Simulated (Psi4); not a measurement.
## Run report: BH5O, interaction calculation (part 1 of 2)

System: BH5O, SMILES O.[H]B([H])[H].
Method: SSAPT0/aug-cc-pVDZ, RHF (Psi4 1.11).

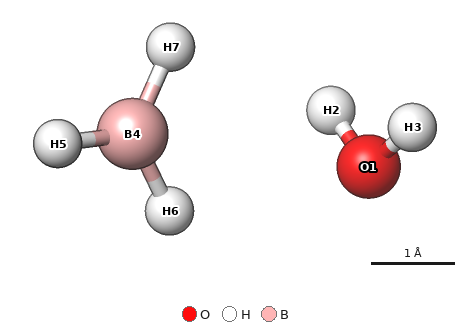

Fig. 1: The structure (ball-and-stick view, seen at a tilt; atoms are numbered from 1 in the order of the input). Bond lengths as drawn: B–H 1.16 Å and H–O 0.96 Å.

## Input (run.py)
```python
import psi4

psi4.set_memory('1600 MB')
psi4.set_num_threads(1)
psi4.set_output_file('run.log', False)

m = psi4.geometry("""
0 1
O     -0.302700     0.200200    -0.140600
H      0.466500     0.548400     0.315300
H     -0.163800    -0.748600    -0.174700
--
0 1
B     -0.928050     0.666550     2.849980
H     -1.526720     0.619970     3.847520
H     -1.380700     1.208960     1.924250
H      0.121110     0.165830     2.776460
symmetry c1
no_reorient
no_com
""")

psi4.set_options({
    'basis': 'aug-cc-pVDZ',
    'scf_type': 'df',
    'freeze_core': 'true',
})

energy_value, wavefunction = psi4.energy('ssapt0', molecule=m, return_wfn=True)
print(f'total energy {energy_value:.8f} hartree = {energy_value * 27.211386:.5f} eV')
```

Hardware: 1 thread of INTEL XEON PLATINUM @ 2.10GHz (Emerald Rapids), 24 GiB of memory available, shared host.

Launch command:
```bash
python run.py
```

## Log
```
h
    h
    h

    -----------------------------------------------------------------------

    Memory:     1.5 GiB
    Threads:    1
                ecpint, einsums, f̶o̶r̶t̶e̶, gauxc, gcp, g̶d̶m̶a̶, geometric, g̶p̶u̶_̶d̶f̶c̶c̶,
                i̶n̶t̶e̶g̶r̶a̶t̶o̶r̶x̶x̶, i̶p̶i̶, libefp, m̶d̶i̶, m̶p̶2̶d̶, m̶r̶c̶c̶, ooo,
                o̶p̶e̶n̶f̶e̶r̶m̶i̶o̶n̶p̶s̶i̶4̶, pcmsolver, p̶s̶i̶4̶f̶o̶c̶k̶c̶i̶, p̶s̶i̶x̶a̶s̶,
                p̶y̶e̶i̶n̶s̶u̶m̶s̶, r̶e̶s̶p̶, s̶i̶m̶i̶n̶t̶, s̶n̶s̶m̶p̶2̶,
                v̶2̶r̶d̶m̶_̶c̶a̶s̶s̶c̶f̶

   => Loading Basis Set <=

    Name: AUG-CC-PVDZ
    Role: ORBITAL
    Keyword: BASIS

   => Loading Basis Set <=

    Name: AUG-CC-PVDZ
    Role: ORBITAL
    Keyword: BASIS

  //>>>>>>>>>>>>>>>>>>>>>>>>>>>>>>>>>>>//
  //              Dimer HF             //
  //<<<<<<<<<<<<<<<<<<<<<<<<<<<<<<<<<<<//

   => Loading Basis Set <=

    Name: AUG-CC-PVDZ
    Role: ORBITAL
    Keyword: BASIS

         ---------------------------------------------------------
                                   SCF
                              RHF Reference
                        1 Threads,   1525 MiB Core
         ---------------------------------------------------------

  ==> Geometry <==

    Molecular point group: c1
    Full point group: C1

    Geometry (in Angstrom), charge = 0, multiplicity = 1:

       Center              X                  Y                   Z               Mass
    ------------   -----------------  -----------------  -----------------  -----------------
         O           -0.302700000000     0.200200000000    -0.140600000000    15.994914619570
         H            0.466500000000     0.548400000000     0.315300000000     1.007825032230
         H           -0.163800000000    -0.748600000000    -0.174700000000     1.007825032230
         B           -0.928050000000     0.666550000000     2.849980000000    11.009305360000
         H           -1.526720000000     0.619970000000     3.847520000000     1.007825032230
         H           -1.380700000000     1.208960000000     1.924250000000     1.007825032230
         H            0.121110000000     0.165830000000     2.776460000000     1.007825032230

  Running in c1 symmetry.

  Rotational constants: A =      2.91113  B =      0.12440  C =      0.12144 [cm^-1]
  Rotational constants: A =  87273.54426  B =   3729.54795  C =   3640.65304 [MHz]
  Nuclear repulsion =   30.431220126665512

  Charge       = 0
  Multiplicity = 1
  Electrons    = 18
  Nalpha       = 9
  Nbeta        = 9

  ==> Algorithm <==

  SCF Algorithm Type is DF.
  DIIS enabled.
  MOM disabled.
  Fractional occupation disabled.
  Guess Type is SAD.
  Energy threshold   = 1.00e-08
  Density threshold  = 1.00e-08
  Integral threshold = 1.00e-12

  ==> Primary Basis <==

  Basis Set: AUG-CC-PVDZ
    Blend: AUG-CC-PVDZ
    Number of shells: 43
    Number of basis functions: 91
    Number of Cartesian functions: 95
    Spherical Harmonics?: true
    Max angular momentum: 2

   => Loading Basis Set <=

    Name: (AUG-CC-PVDZ AUX)
    Role: JKFIT
    Keyword: DF_BASIS_SCF

  ==> Integral Setup <==

  DFHelper Memory: AOs need 0.023 GiB; user supplied 1.118 GiB.
  SCF_SUBTYPE=INCORE selected. In-core MEM_DF algorithm will be used.
  Using in-core AOs.

  ==> MemDFJK: Density-Fitted J/K Matrices <==

    J tasked:                   Yes
    K tasked:                   Yes
    wK tasked:                   No
    Memory [MiB]:              1144
    Algorithm:                 Core
    Schwarz Cutoff:           1E-12
    Mask sparsity (%):       0.0725
    Fitting Condition:        1E-10

   => Auxiliary Basis Set <=

  Basis Set: (AUG-CC-PVDZ AUX)
    Blend: AUG-CC-PVDZ-JKFIT
    Number of shells: 116
    Number of basis functions: 332
    Number of Cartesian functions: 377
    Spherical Harmonics?: true
    Max angular momentum: 3

  Minimum eigenvalue in the overlap matrix is 9.9462572075E-05.
  Reciprocal condition number of the overlap matrix is 1.1127367412E-05.
    Using symmetric orthogonalization.

  ==> Pre-Iterations <==

  SCF Guess: Superposition of Atomic Densities via on-the-fly atomic UHF (no occupation information).

   -------------------------
    Irrep   Nso     Nmo
   -------------------------
     A         91      91
   -------------------------
    Total      91      91
   -------------------------

  ==> Iterations <==

                           Total Energy        Delta E     RMS |[F,P]|

   @DF-RHF iter SAD:  -101.20879995224844   -1.01209e+02   0.00000e+00
   @DF-RHF iter   1:  -102.33473742544520   -1.12594e+00   4.99449e-03 ADIIS/DIIS
   @DF-RHF iter   2:  -102.39666972221076   -6.19323e-02   3.15699e-03 ADIIS/DIIS
   @DF-RHF iter   3:  -102.42598250005994   -2.93128e-02   3.17320e-04 ADIIS/DIIS
   @DF-RHF iter   4:  -102.42672802870736   -7.45529e-04   5.99107e-05 DIIS
   @DF-RHF iter   5:  -102.42676167203939   -3.36433e-05   1.39609e-05 DIIS
   @DF-RHF iter   6:  -102.42676408064484   -2.40861e-06   2.67835e-06 DIIS
   @DF-RHF iter   7:  -102.42676417376933   -9.31245e-08   4.69748e-07 DIIS
   @DF-RHF iter   8:  -102.42676417657185   -2.80252e-09   8.04675e-08 DIIS
   @DF-RHF iter   9:  -102.42676417665430   -8.24514e-11   2.18141e-08 DIIS
   @DF-RHF iter  10:  -102.42676417666087   -6.56541e-12   5.40885e-09 DIIS
  Energy and wave function converged.

  ==> Post-Iterations <==

    Orbital Energies [Eh]
    ---------------------

    Doubly Occupied:

       1A    -20.573815     2A     -7.604388     3A     -1.353571
       4A     -0.720813     5A     -0.704417     6A     -0.583333
       7A     -0.520686     8A     -0.498221     9A     -0.480339

    Virtual:

      10A      0.033865    11A      0.036756    12A      0.050067
      13A      0.054979    14A      0.071103    15A      0.083830
      16A      0.112279    17A      0.117769    18A      0.124487
      19A      0.140805    20A      0.188827    21A      0.222613
      22A      0.235523    23A      0.245665    24A      0.249920
      25A      0.265696    26A      0.281050    27A      0.292412
      28A      0.310607    29A      0.333332    30A      0.351249
      31A      0.366224    32A      0.402589    33A      0.434244
      34A      0.435504    35A      0.455000    36A      0.467579
      37A      0.481283    38A      0.494029    39A      0.524383
      40A      0.547961    41A      0.550193    42A      0.579258
      43A      0.589734    44A      0.595480    45A      0.612453
      46A      0.650900    47A      0.654841    48A      0.706714
      49A      0.746309    50A      0.855190    51A      0.901548
      52A      0.939455    53A      0.957085    54A      1.068913
      55A      1.081768    56A      1.099053    57A      1.104379
      58A      1.141915    59A      1.162857    60A      1.196037
      61A      1.210428    62A      1.283430    63A      1.402362
      64A      1.480338    65A      1.566401    66A      1.593515
      67A      1.652585    68A      1.725649    69A      1.795650
      70A      1.864276    71A      2.013000    72A      2.037268
      73A      2.103216    74A      2.150123    75A      2.164044
      76A      2.196371    77A      2.400346    78A      2.460523
      79A      2.467097    80A      2.512538    81A      2.654796
      82A      2.666885    83A      2.705933    84A      2.734691
      85A      2.760443    86A      3.043837    87A      3.715477
      88A      3.722372    89A      3.747451    90A      4.075766
      91A      4.334965

    Final Occupation by Irrep:
              A
    DOCC [     9 ]
    NA   [     9 ]
    NB   [     9 ]

  @DF-RHF Final Energy:  -102.42676417666087

   => Energetics <=

    Nuclear Repulsion Energy =             30.4312201266655116
    One-Electron Energy =                -199.6368000672929668
    Two-Electron Energy =                  66.7788157639665769
    Total Energy =                       -102.4267641766608676

Computation Completed

Properties will be evaluated at   0.000000,   0.000000,   0.000000 [a0]

Properties computed using the SCF density matrix

 Multipole Moments:

 ------------------------------------------------------------------------------------
     Multipole            Electronic (a.u.)      Nuclear  (a.u.)        Total (a.u.)
 ------------------------------------------------------------------------------------

 L = 1.  Multiply by 2.5417464519 to convert [e a0] to [Debye]
 Dipole X            :         18.5963134          -18.0383051            0.5580083
 Dipole Y            :        -13.1054377           12.7157970           -0.3896407
 Dipole Z            :        -40.9948753           41.2223534            0.2274781
 Magnitude           :                                                    0.7175928

 ------------------------------------------------------------------------------------

	total time  =          1 seconds =       0.02 minutes

  //>>>>>>>>>>>>>>>>>>>>>>>>>>>>>>>>>>>//
  //            Monomer A HF           //
  //<<<<<<<<<<<<<<<<<<<<<<<<<<<<<<<<<<<//

  ==> Geometry <==

    Molecular point group: c1
    Full point group: C1

    Geometry (in Angstrom), charge = 0, multiplicity = 1:

       Center              X                  Y                   Z               Mass
    ------------   -----------------  -----------------  -----------------  -----------------
         O           -0.302700000000     0.200200000000    -0.140600000000    15.994914619570
         H            0.466500000000     0.548400000000     0.315300000000     1.007825032230
         H           -0.163800000000    -0.748600000000    -0.174700000000     1.007825032230
      Gh(B)          -0.928050000000     0.666550000000     2.849980000000    11.009305360000
      Gh(H)          -1.526720000000     0.619970000000     3.847520000000     1.007825032230
      Gh(H)          -1.380700000000     1.208960000000     1.924250000000     1.007825032230
      Gh(H)           0.121110000000     0.165830000000     2.776460000000     1.007825032230

  Running in c1 symmetry.

  Rotational constants: A =      2.91113  B =      0.12440  C =      0.12144 [cm^-1]
  Rotational constants: A =  87273.54426  B =   3729.54795  C =   3640.65304 [MHz]
  Nuclear repulsion =    9.171300754468179

  Charge       = 0
  Multiplicity = 1
  Electrons    = 10
  Nalpha       = 5
  Nbeta        = 5

  ==> Iterations <==

                           Total Energy        Delta E     RMS |[F,P]|

   @DF-RHF iter SAD:   -75.46288695330117   -7.54629e+01   0.00000e+00
   @DF-RHF iter   1:   -75.95731754078676   -4.94431e-01   4.98046e-03 ADIIS/DIIS
   @DF-RHF iter   2:   -76.01050613400524   -5.31886e-02   3.25170e-03 ADIIS/DIIS
   @DF-RHF iter   3:   -76.04105908737564   -3.05530e-02   2.44609e-04 ADIIS/DIIS
   @DF-RHF iter   4:   -76.04145435672882   -3.95269e-04   5.20385e-05 DIIS
   @DF-RHF iter   5:   -76.04147559089483   -2.12342e-05   1.18352e-05 DIIS
   @DF-RHF iter   6:   -76.04147729484899   -1.70395e-06   2.38621e-06 DIIS
   @DF-RHF iter   7:   -76.04147736859652   -7.37475e-08   4.00817e-07 DIIS
   @DF-RHF iter   8:   -76.04147737050930   -1.91278e-09   6.29466e-08 DIIS
   @DF-RHF iter   9:   -76.04147737055072   -4.14246e-11   1.62340e-08 DIIS
   @DF-RHF iter  10:   -76.04147737055330   -2.57216e-12   2.19172e-09 DIIS
  Energy and wave function converged.

  ==> Post-Iterations <==

    Final Occupation by Irrep:
              A
    DOCC [     5 ]
    NA   [     5 ]
    NB   [     5 ]

  @DF-RHF Final Energy:   -76.04147737055330

   => Energetics <=
```

Run time: the Psi4 run behind this (7 atoms in its input) took 3.3 s of wall time on one thread of Intel Xeon Platinum 8581C (Emerald Rapids). The machine was shared with other jobs.
